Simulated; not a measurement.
## Cs on Hf(0001): change of the work function

Wanted: Δφ(θ) for Cs/Hf(0001), starting from the fcc site.

Main program and level: unnamed code; plane-wave DFT, PBE, built-in PAW.

## Step 1: The starting structure

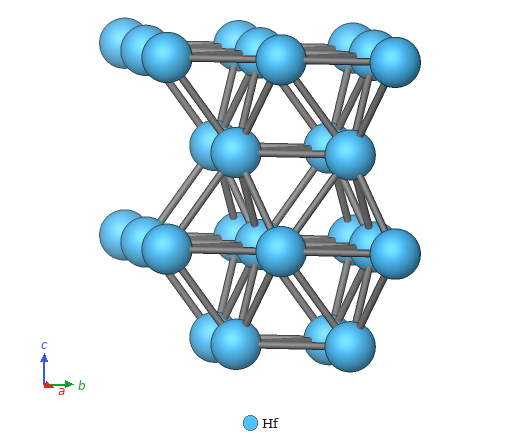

The starting structure, seen from the side, with the c axis up (hafnium blue). 2×2×1 cells are drawn. Some periodic images of atoms are drawn too.

The cell holds 4 atoms: 4 Hf. Cell: a = 3.200 Å, b = 3.200 Å, c = 25.594 Å, α = 90.0°, β = 90.0°, γ = 60.0°. Vacuum lies along c.

## Step 2: The clean slab

The bare slab comes first, as the zero from which every change is counted. The two lowest layers are held at bulk places and the upper ones relax. The dipole correction removes the false field that a one-sided slab makes across the periodic vacuum, so each face gets a flat vacuum level of its own.

File input.yaml:

```yaml
crystal:
  lattice:
    - [3.2, 0.0, 0.0]
    - [1.6, 2.7712812921, 0.0]
    - [0.0, 0.0, 25.5936]
  atoms:
    - { symbol: Hf, position: [0.6666666667, 0.6666666667, 0.3516504126] }
    - { symbol: Hf, position: [0.0, 0.0, 0.4505501375] }
    - { symbol: Hf, position: [0.6666666667, 0.6666666667, 0.5494498625] }
    - { symbol: Hf, position: [0.0, 0.0, 0.6483495874] }
kpoints:
  mp_grid: { grid: [12, 12, 1] }
hamiltonian:
  xc: pbe
scf:
  occupations: { method: fermi_dirac, width: 0.1 }
  convergence: { dr2_threshold: 1.0e-08 }
efield:
  axis: 3
  dipole_correction: true
  ramp_position: 0.97
  ramp_width: 0.06
relax:
  f_tol: 0.02
  max_steps: 60
  constraints: [{ sites: [0, 1] }]
output:
  write_potential: true
  write_density: true
  volumetric_format: npy
```

On the command line:

```sh
dft run input.yaml --threads 4 --pin off --max-ram 16384MiB --backend cpu --events-out ev --progress --plain --runs-dir out
```

Numbers of over 12 decimals in the logs are rounded to 6 here.

The program printed:

```text
Engine: dft, aarch64-unknown-linux-gnu
Pseudopotentials: kind: paw
Pseudopotential: Hf, paw, valence charge 26, recommended cutoff 420 eV (normal), Hf.paw
Functional definition: PBE
  parameter kappa = 0.804
  parameter beta = 0.066725
  exchange = pbe_x(kappa = kappa, mu = beta*pi^2/3)
  correlation = pbe_c(beta = beta)
Crystal: 4 atoms, lattice volume = 226.967 Å³
Basis set: ecut = 420 eV, 4501 PW (Γ), exchange–correlation on 48×48×360 points (8 copies of the dense FFT grid, shifted against one another)
Bands: 63, of which v1, the nominal top of the filled ones, is band 52 counted from 1 (51 counted from 0)
Symmetry: 6 space group operations
k-points: 19 of 144 (time reversal used)
Non-local potential: Hf, projectors of the file, l = 0: 3, l = 1: 2, l = 2: 2, l = 3: 3
PAW form: soft (Blöchl's): semilocal exchange-correlation on the pseudo side does not see the compensation charge
PAW one-centre angular grid: Hf, 590 points (default); XC on 64 Gauss nodes
Initial density: superposition of atomic densities (neutral atoms: chi_scale 0, normalization atom), corrected by the library's trained network
Initial wavefunctions: pseudopotential atomic-orbital guess
Functional: x = pbe(κ = 0.804, μ = 0.219515), c = pbe(β = 0.066725)
SCF iter   1: F=—  HF=-62883.574226 eV  |F-HF|=—  |Δ(HF+E_count)|=         —  Δρ=6.91e-3  dr2=2.48e0  ethr=1.77e-3  p=0.000 e·Å  D=2.71e-14 V/Å  ΔV_dip=-0.00 eV  dr2_dipole=5.24e-7  V_vac-E_F(+/−)=4.47/4.47 eV  ⟨swp⟩=5.7  Hψ=3956  notcnv=0
efield: sawtooth ramp at fractional position 0.9700 (set: `efield.ramp_position`, or a place that a band, a saddle search or an elastic batch's reference lends), width 0.0600; the density the first Hamiltonian is built on has a dipole p = 0.000 e·Å; the dipole correction subtracts the counter field D = 2.71e-14 V/Å, which shifts the + side's vacuum level by -0.00 eV against the − side's; the planar-averaged density in the ramp window peaks in size at 2.6e-5 e/Å³
preconditioner: auto → LDOS  [metal: Δε(μ)=0.011 eV  Ē_g=17.068 eV  σ=0.100 eV  W_gap=0.03  n_scr=60 (ndim 8)  ℏωp=24.1 eV  f_vac=0.553  D(μ)=6.26/eV (n_scr^D=18)  β→1.0]
SCF iter   2: F=—  HF=-62883.510512 eV  |F-HF|=—  |Δ(HF+E_count)|=   6.37e-2  Δρ=2.12e-3  dr2=5.30e-2  ethr=1.77e-3  p=-0.000 e·Å  D=-3.82e-6 V/Å  ΔV_dip=0.00 eV  dr2_dipole=6.74e-7  V_vac-E_F(+/−)=4.35/4.35 eV  ⟨swp⟩=2.1  Hψ=1531  notcnv=0  defer=7
SCF iter   3: F=—  HF=-62883.507732 eV  |F-HF|=—  |Δ(HF+E_count)|=   2.78e-3  Δρ=1.29e-3  dr2=1.82e-2  ethr=5.10e-5  p=0.000 e·Å  D=2.75e-6 V/Å  ΔV_dip=-0.00 eV  dr2_dipole=1.17e-7  V_vac-E_F(+/−)=4.38/4.38 eV  ⟨swp⟩=2.0  Hψ=2304  notcnv=0  defer=7
SCF iter   4: F=—  HF=-62883.506374 eV  |F-HF|=—  |Δ(HF+E_count)|=   1.36e-3  Δρ=3.13e-4  dr2=1.35e-3  ethr=1.75e-5  p=0.000 e·Å  D=1.63e-6 V/Å  ΔV_dip=-0.00 eV  dr2_dipole=2.59e-8  V_vac-E_F(+/−)=4.37/4.37 eV  ⟨swp⟩=1.8  Hψ=1505  notcnv=0  defer=7
SCF iter   5: F=—  HF=-62883.506585 eV  |F-HF|=—  |Δ(HF+E_count)|=   2.11e-4  Δρ=1.18e-4  dr2=3.29e-5  ethr=1.30e-6  p=0.000 e·Å  D=8.47e-7 V/Å  ΔV_dip=-0.00 eV  dr2_dipole=1.09e-8  V_vac-E_F(+/−)=4.36/4.36 eV  ⟨swp⟩=1.8  Hψ=1734  notcnv=0  defer=7
SCF iter   6: F=—  HF=-62883.506637 eV  |F-HF|=—  |Δ(HF+E_count)|=   5.19e-5  Δρ=4.63e-5  dr2=7.25e-6  ethr=3.16e-8  p=0.000 e·Å  D=5.79e-7 V/Å  ΔV_dip=-0.00 eV  dr2_dipole=1.52e-8  V_vac-E_F(+/−)=4.36/4.36 eV  ⟨swp⟩=2.2  Hψ=2138  notcnv=0  defer=7
SCF iter   7: F=—  HF=-62883.506507 eV  |F-HF|=—  |Δ(HF+E_count)|=   1.30e-4  Δρ=1.59e-5  dr2=7.02e-7  ethr=6.97e-9  p=0.000 e·Å  D=3.08e-7 V/Å  ΔV_dip=-0.00 eV  dr2_dipole=4.33e-9  V_vac-E_F(+/−)=4.36/4.36 eV  ⟨swp⟩=2.1  Hψ=2094  notcnv=0  defer=7
SCF iter   8: F=—  HF=-62883.506508 eV  |F-HF|=—  |Δ(HF+E_count)|=   1.20e-6  Δρ=6.71e-6  dr2=1.23e-7  ethr=6.75e-10  p=0.000 e·Å  D=2.18e-7 V/Å  ΔV_dip=-0.00 eV  dr2_dipole=8.53e-10  V_vac-E_F(+/−)=4.36/4.36 eV  ⟨swp⟩=2.1  Hψ=2101  notcnv=0  defer=7
SCF iter   9: F=—  HF=-62883.506508 eV  |F-HF|=—  |Δ(HF+E_count)|=   2.68e-7  Δρ=2.35e-6  dr2=1.92e-8  ethr=1.18e-10  p=0.000 e·Å  D=1.16e-7 V/Å  ΔV_dip=-0.00 eV  dr2_dipole=6.93e-14  V_vac-E_F(+/−)=4.36/4.36 eV  ⟨swp⟩=2.1  Hψ=2128  notcnv=0  defer=7
SCF iter  10: F=-62883.506508 eV  HF=-62883.506508 eV  |F-HF|=1.14e-8  |Δ(HF+E_count)|=   5.79e-8  Δρ=9.35e-7  dr2=3.60e-9  ethr=9.62e-12  p=0.000 e·Å  D=6.53e-8 V/Å  ΔV_dip=-0.00 eV  dr2_dipole=3.71e-14  V_vac-E_F(+/−)=4.36/4.36 eV  ⟨swp⟩=9.3  Hψ=8899  notcnv=0
SCF 1 converged in 10 iterations: F = -62883.506508 eV  dr2 = 3.60e-9
  greatest PAW one-centre occupation: 0.999 electrons in one spin orbital (limit 2), on the Hf atom at site 0 (counted from 0), in its partial waves of l = 0
relax step   1: F+E_penalty+E_count = -62883.50650814 eV  Δ(F+E_penalty+E_count) = +0.000e0 eV  max|allowed force component| = 8.192e-1 eV/Å  Δτ_max = 0.0000 Å  (10 SCF iters, accepted)
Initial density: handed on by an earlier stage of this run
Initial wavefunctions: those handed on with the density
SCF iter   1: F=—  HF=-62883.670937 eV  |F-HF|=—  |Δ(HF+E_count)|=         —  Δρ=9.48e-3  dr2=3.84e0  ethr=3.10e-3  p=0.000 e·Å  D=6.60e-8 V/Å  ΔV_dip=-0.00 eV  dr2_dipole=9.17e-1  V_vac-E_F(+/−)=4.38/4.38 eV  ⟨swp⟩=4.2  Hψ=2490  notcnv=0  defer=4
efield: sawtooth ramp at fractional position 0.9700 (set: `efield.ramp_position`, or a place that a band, a saddle search or an elastic batch's reference lends), width 0.0600; the density the first Hamiltonian is built on has a dipole p = 0.000 e·Å; the dipole correction subtracts the counter field D = 6.60e-8 V/Å, which shifts the + side's vacuum level by -0.00 eV against the − side's; the planar-averaged density in the ramp window peaks in size at 1.4e-7 e/Å³
preconditioner: auto → LDOS  [metal: Δε(μ)=0.008 eV  Ē_g=17.092 eV  σ=0.100 eV  W_gap=0.02  n_scr=60 (ndim 8)  ℏωp=24.1 eV  f_vac=0.557  D(μ)=5.33/eV (n_scr^D=16)  β→1.0]
SCF iter   2: F=—  HF=-62883.538296 eV  |F-HF|=—  |Δ(HF+E_count)|=   1.33e-1  Δρ=5.98e-3  dr2=4.50e-1  ethr=3.10e-3  p=0.009 e·Å  D=7.20e-3 V/Å  ΔV_dip=-0.18 eV  dr2_dipole=3.63e-2  V_vac-E_F(+/−)=4.18/4.36 eV  ⟨swp⟩=2.5  Hψ=1712  notcnv=0  defer=10
SCF iter   3: F=—  HF=-62883.508561 eV  |F-HF|=—  |Δ(HF+E_count)|=   2.97e-2  Δρ=2.78e-3  dr2=4.73e-2  ethr=4.33e-4  p=0.006 e·Å  D=4.46e-3 V/Å  ΔV_dip=-0.11 eV  dr2_dipole=3.42e-5  V_vac-E_F(+/−)=4.27/4.38 eV  ⟨swp⟩=3.0  Hψ=2355  notcnv=0  defer=10
[...]
SCF iter   7: F=—  HF=-62883.565817 eV  |F-HF|=—  |Δ(HF+E_count)|=   2.18e-6  Δρ=1.74e-5  dr2=7.22e-7  ethr=1.52e-8  p=0.002 e·Å  D=1.44e-3 V/Å  ΔV_dip=-0.04 eV  dr2_dipole=8.37e-8  V_vac-E_F(+/−)=4.34/4.38 eV  ⟨swp⟩=2.1  Hψ=2209  notcnv=0  defer=8
SCF iter   8: F=—  HF=-62883.565680 eV  |F-HF|=—  |Δ(HF+E_count)|=   1.37e-4  Δρ=6.75e-6  dr2=4.18e-7  ethr=6.94e-10  p=0.002 e·Å  D=1.36e-3 V/Å  ΔV_dip=-0.03 eV  dr2_dipole=1.31e-7  V_vac-E_F(+/−)=4.34/4.38 eV  ⟨swp⟩=2.2  Hψ=2159  notcnv=0  defer=8
SCF iter   9: F=—  HF=-62883.565680 eV  |F-HF|=—  |Δ(HF+E_count)|=   1.20e-7  Δρ=2.37e-6  dr2=6.97e-8  ethr=4.02e-10  p=0.002 e·Å  D=1.34e-3 V/Å  ΔV_dip=-0.03 eV  dr2_dipole=2.16e-8  V_vac-E_F(+/−)=4.34/4.38 eV  ⟨swp⟩=2.3  Hψ=1598  notcnv=0  defer=8
SCF iter  10: F=—  HF=-62883.565680 eV  |F-HF|=—  |Δ(HF+E_count)|=   2.58e-8  Δρ=9.36e-7  dr2=2.09e-8  ethr=6.70e-11  p=0.002 e·Å  D=1.33e-3 V/Å  ΔV_dip=-0.03 eV  dr2_dipole=7.64e-9  V_vac-E_F(+/−)=4.34/4.38 eV  ⟨swp⟩=2.1  Hψ=1661  notcnv=0  defer=8
SCF iter  11: F=-62883.565680 eV  HF=-62883.565680 eV  |F-HF|=6.62e-10  |Δ(HF+E_count)|=   3.39e-9  Δρ=3.51e-7  dr2=1.45e-9  ethr=9.62e-12  p=0.002 e·Å  D=1.32e-3 V/Å  ΔV_dip=-0.03 eV  dr2_dipole=2.40e-10  V_vac-E_F(+/−)=4.34/4.38 eV  ⟨swp⟩=9.8  Hψ=9095  notcnv=0
SCF 3 converged in 11 iterations: F = -62883.565680 eV  dr2 = 1.45e-9
relax step   3: F+E_penalty+E_count = -62883.56567999 eV  Δ(F+E_penalty+E_count) = -5.917e-2 eV  max|allowed force component| = 1.717e-1 eV/Å  Δτ_max = 0.0893 Å  (11 SCF iters, accepted)
[...]
relax step   4: F+E_penalty+E_count = -62883.56763627 eV  Δ(F+E_penalty+E_count) = -1.956e-3 eV  max|allowed force component| = 4.706e-2 eV/Å  Δτ_max = 0.0184 Å  (8 SCF iters, accepted)
SCF iter   1: F=—  HF=-62883.568121 eV  |F-HF|=—  |Δ(HF+E_count)|=         —  Δρ=3.45e-4  dr2=2.61e-3  ethr=5.67e-5  p=0.003 e·Å  D=2.04e-3 V/Å  ΔV_dip=-0.05 eV  dr2_dipole=3.65e-5  V_vac-E_F(+/−)=4.33/4.38 eV  ⟨swp⟩=2.0  Hψ=1658  notcnv=0  defer=9
efield: sawtooth ramp at fractional position 0.9700 (set: `efield.ramp_position`, or a place that a band, a saddle search or an elastic batch's reference lends), width 0.0600; the density the first Hamiltonian is built on has a dipole p = 0.003 e·Å; the dipole correction subtracts the counter field D = 2.04e-3 V/Å, which shifts the + side's vacuum level by -0.05 eV against the − side's; the planar-averaged density in the ramp window peaks in size at 1.6e-7 e/Å³
preconditioner: auto → LDOS  [metal: Δε(μ)=0.009 eV  Ē_g=17.042 eV  σ=0.100 eV  W_gap=0.02  n_scr=60 (ndim 8)  ℏωp=24.1 eV  f_vac=0.554  D(μ)=6.18/eV (n_scr^D=18)  β→1.0]
SCF iter   2: F=—  HF=-62883.567979 eV  |F-HF|=—  |Δ(HF+E_count)|=   1.42e-4  Δρ=1.79e-4  dr2=3.66e-4  ethr=2.51e-6  p=0.002 e·Å  D=1.74e-3 V/Å  ΔV_dip=-0.04 eV  dr2_dipole=1.22e-5  V_vac-E_F(+/−)=4.34/4.38 eV  ⟨swp⟩=2.0  Hψ=1515  notcnv=0  defer=9
SCF iter   3: F=—  HF=-62883.567967 eV  |F-HF|=—  |Δ(HF+E_count)|=   1.25e-5  Δρ=8.58e-5  dr2=3.95e-5  ethr=3.52e-7  p=0.002 e·Å  D=1.86e-3 V/Å  ΔV_dip=-0.05 eV  dr2_dipole=3.65e-8  V_vac-E_F(+/−)=4.33/4.38 eV  ⟨swp⟩=2.0  Hψ=2093  notcnv=0  defer=9
SCF iter   4: F=—  HF=-62883.567971 eV  |F-HF|=—  |Δ(HF+E_count)|=   4.31e-6  Δρ=2.41e-5  dr2=7.73e-6  ethr=3.79e-8  p=0.002 e·Å  D=1.84e-3 V/Å  ΔV_dip=-0.05 eV  dr2_dipole=2.66e-6  V_vac-E_F(+/−)=4.33/4.38 eV  ⟨swp⟩=2.0  Hψ=2095  notcnv=0  defer=9
SCF iter   5: F=—  HF=-62883.567835 eV  |F-HF|=—  |Δ(HF+E_count)|=   1.36e-4  Δρ=9.27e-6  dr2=2.80e-7  ethr=7.43e-9  p=0.002 e·Å  D=1.84e-3 V/Å  ΔV_dip=-0.05 eV  dr2_dipole=1.37e-9  V_vac-E_F(+/−)=4.33/4.38 eV  ⟨swp⟩=2.0  Hψ=1657  notcnv=0  defer=9
SCF iter   6: F=—  HF=-62883.567835 eV  |F-HF|=—  |Δ(HF+E_count)|=   7.87e-8  Δρ=3.23e-6  dr2=5.28e-8  ethr=2.69e-10  p=0.002 e·Å  D=1.85e-3 V/Å  ΔV_dip=-0.05 eV  dr2_dipole=4.35e-9  V_vac-E_F(+/−)=4.33/4.38 eV  ⟨swp⟩=2.0  Hψ=2116  notcnv=0  defer=9
SCF iter   7: F=—  HF=-62883.567835 eV  |F-HF|=—  |Δ(HF+E_count)|=   3.57e-8  Δρ=1.30e-6  dr2=1.03e-8  ethr=9.62e-12  p=0.002 e·Å  D=1.86e-3 V/Å  ΔV_dip=-0.05 eV  dr2_dipole=3.94e-10  V_vac-E_F(+/−)=4.33/4.38 eV  ⟨swp⟩=10.3  Hψ=9635  notcnv=0
SCF iter   8: F=-62883.567835 eV  HF=-62883.567835 eV  |F-HF|=5.09e-11  |Δ(HF+E_count)|=   6.89e-9  Δρ=5.25e-7  dr2=1.69e-9  ethr=9.62e-12  p=0.002 e·Å  D=1.86e-3 V/Å  ΔV_dip=-0.05 eV  dr2_dipole=5.32e-10  V_vac-E_F(+/−)=4.33/4.38 eV  ⟨swp⟩=9.7  Hψ=8498  notcnv=0
SCF 5 converged in 8 iterations: F = -62883.567835 eV  dr2 = 1.69e-9
relax step   5: F+E_penalty+E_count = -62883.56783470 eV  Δ(F+E_penalty+E_count) = -1.984e-4 eV  max|allowed force component| = 1.704e-3 eV/Å  Δτ_max = 0.0094 Å  (8 SCF iters, accepted)
NSCF: frozen V_eff on 19 k-points
the band table was solved once a step of the walk had ended and its energy, with any forces and stress, was formed, with the checks that follow a solve (5245 applications of the Hamiltonian). They found nothing against the state; the energy, forces and stress were not computed again (output.eigenvalues in the input reference)
WARN: The output density's exchange-correlation potential varies sharply where the density is thin. Do not read a vacuum level from v_tot or v_xc, or from such a field of the output density. On a cell that repeats whose density bears no net charge and no dipole along the vacuum's axis use v_es (v_loc + v_h of the components); under efield.dipole_correction with no amplitude use v_es + v_field, which holds any externa [...]
SCF converged after 8 iterations
Free energy (F): -62883.567835 eV
Harris-Foulkes:  -62883.567835 eV  (|F-HF|=5.09e-11)
Internal energy: -62883.372085 eV  (E = F + TS)
E sigma→0 (E₀):  -62883.469960 eV
Entropy (-TS):   -0.195750 eV (-48.937 meV/atom)
Fermi energy:    5.322127 eV
Dipole field:    D = 0.001891 V/Å  (p = 0.002372 e·Å, saw-weighted, corrected)
Work function:   Φ+ = 4.3323 eV   Φ− = 4.3807 eV
Levels:          The Fermi level and band energies are counted from a zero that moves with the ramp; work functions are not
--- Per-component energies (eV) ---
  E_band       = -1375.554868
  E_kinetic    = 1692.852933
  E_local      = -198039.683772  (includes V_loc(G=0)·N_el)
  E_nonlocal   = -4977.793772
  E_hartree    = 97660.541322
  E_xc         = -1197.750381
  E_vxc        = -1061.044369  (∫ρ·V_xc dr)
  E_paw        = -27710.418735  (= ΣΔE_a)
  E_vpaw       = 5689.037659  (= ΣTr[D̂ρ^β])
  E_aug_tail   = -0.000005  (compensation charges beyond the density's cutoff)
  E_efield     = 0.000002  (sawtooth field / dipole correction)
  E_vefield    = -0.003193  (∫n·V_field dr)
  E_ewald      = 69688.880323
  E_smearing   = -0.195750  (= −TS)
  E_closure    = -0.000000  (closes the sum)
  Σ components = -62883.567835   (vs F -62883.567835, Δ=0.00e0)
--- Forces (eV/Å), atoms counted from 1 ---
  atom   1  Hf    -0.00000000     0.00000000     0.66028476
  atom   2  Hf     0.00000000    -0.00000000    -0.65727949
  atom   3  Hf    -0.00000000     0.00000000    -0.00130238
  atom   4  Hf     0.00000000    -0.00000000    -0.00170409
  max |Σ_I F_I| component: 1.19e-6 eV/Å
--- Band table (eV; the first three rows and the last of 19) ---
  k-point 0: bands = [... 48 lower, 5.0697, 5.3423, 5.7534, 6.0479, 6.3967, 6.3967, 6.4979, 6.4979, ... 7 higher]
  k-point 1: bands = [... 48 lower, 4.9871, 5.2870, 5.5948, 5.9285, 6.2135, 6.2357, 6.5548, 6.5574, ... 7 higher]
  k-point 2: bands = [... 48 lower, 4.6880, 4.9972, 5.1933, 5.5914, 5.7265, 5.9912, 6.3752, 6.6642, ... 7 higher]
  k-point 18: bands = [... 48 lower, 4.0352, 4.2042, 4.2896, 5.2805, 5.3081, 5.4817, 5.5196, 5.7372, ... 7 higher]
--- Relaxed structure (5 steps of the walk, 4 accepted, 0 SCFs on fresh bases) ---
  F+E_penalty+E_count = -62883.56783470 eV   max|allowed force component| = 1.704e-3 eV/Å
  atoms:
    - { symbol: Hf, position: [0.666667, 0.666667, 0.3516504126] }
    - { symbol: Hf, position: [0.0, 0.0, 0.4505501375] }
    - { symbol: Hf, position: [0.666667, 0.666667, 0.553686] }
    - { symbol: Hf, position: [0, 0, 0.646654] }
```

Wall time 40 s (4 threads of Arm Neoverse V1, shared host); peak memory 0.7 GiB; 2.6 min of CPU time.

The steps of the relaxation:

| step | energy less that of the first step (eV) | largest force component (eV/Å) |
| --- | --- | --- |
| 1 | 0.0000 | 0.8192 |
| 2 | 0.0064 | 1.1135 |
| 3 | -0.0592 | 0.1717 |
| 4 | -0.0611 | 0.0471 |
| 5 | -0.0613 | 0.0017 |

Relaxation step 2 was tried and not accepted.

Forces are held to the 6 operations that the run works with; a distortion that breaks them can't arise in this run.

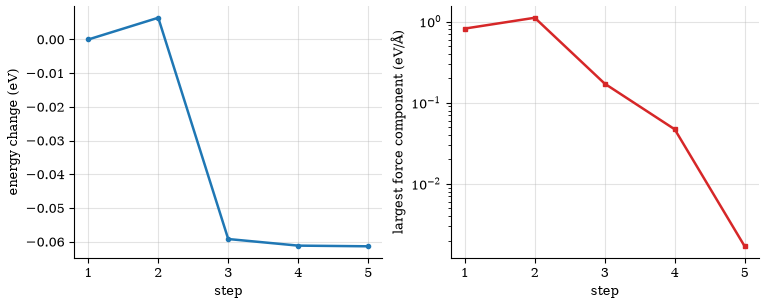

Energy and largest force along the relaxation.

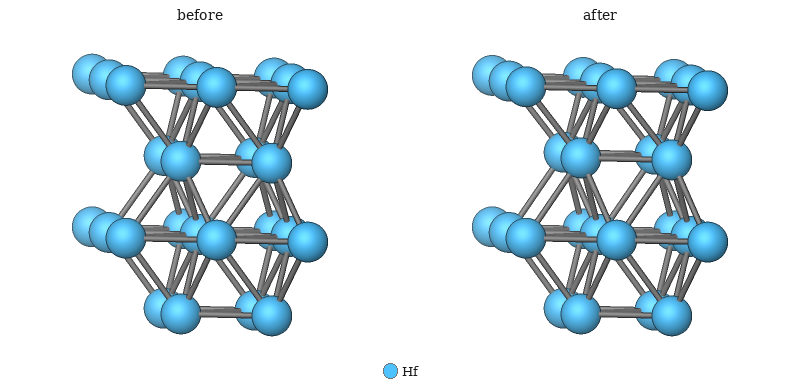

Before and after, at one scale.

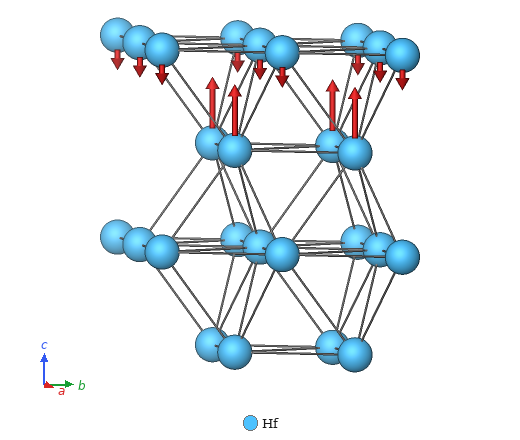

Displacements in the relaxation, exaggerated; the longest in the cell stands for 0.11 Å. 2×2×1 cells are drawn. Some periodic images of atoms are drawn too.

The atoms that moved most (Å):

| atom | dx | dy | dz | length |
| --- | --- | --- | --- | --- |
| Hf3 | 0.000 | 0.000 | 0.108 | 0.108 |
| Hf4 | 0.000 | 0.000 | -0.043 | 0.043 |

The relaxed structure:

```xyz
4
Lattice="3.2000 0.0000 0.0000 1.6000 2.7713 0.0000 0.0000 0.0000 25.5936" Properties=species:S:1:pos:R:3
Hf    3.2000    1.8475    9.0000
Hf    0.0000    0.0000   11.5312
Hf    3.2000    1.8475   14.1708
Hf    0.0000    0.0000   16.5502
```

This step gave:

| Item | Value |
| --- | --- |
| energy at zero smearing | -62883.4700 eV |
| work function, upper face | 4.332 eV |
| work function, lower face | 4.381 eV |
| dipole along the normal | 0.002372 e·Å |
| step between the vacuum levels | -0.04841 eV |

Running mean over 2.5312 Å of the planar mean; the ramp of the sawtooth is left out. Table of electron's electrostatic potential energy less the Fermi level by z:

| z (Å) | electron's electrostatic potential energy less the Fermi level (eV) |
| --- | --- |
| 4 | 4.38 |
| 6 | 4.13 |
| 8 | -4.04 |
| 10 | -7.30 |
| 12 | -7.07 |
| 14 | -7.23 |
| 16 | -7.96 |
| 18 | -0.937 |
| 20 | 4.24 |
| 22 | 4.33 |

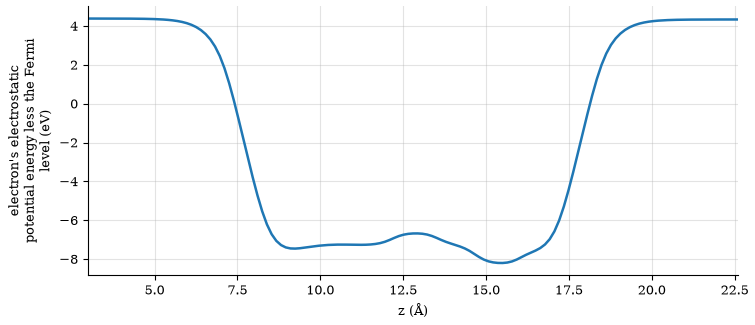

Electron's electrostatic potential energy less the Fermi level, plotted against z.

The relaxation took 5 steps and lowered the energy by 0.061 eV; the largest force on the free atoms ends at 0.0017 eV/Å.

The work function of the upper face is 4.33 eV.

[end of part 1 of 4]

[Logs are printed without paths, hosts, clocks, repeated set-up lines and the standing remarks that a program may print on its own settings, such as how far it seeks lower states.]

[Hosts, paths, dates, database ids (printed as entryN), source tags and the programs' standing remarks are cut or masked in the printed files.]

[Maps of the electrostatic potential energy from the program leave out the sawtooth potential of an applied field or a dipole correction, so their vacuum need not be flat; planar profiles and work functions include it.]
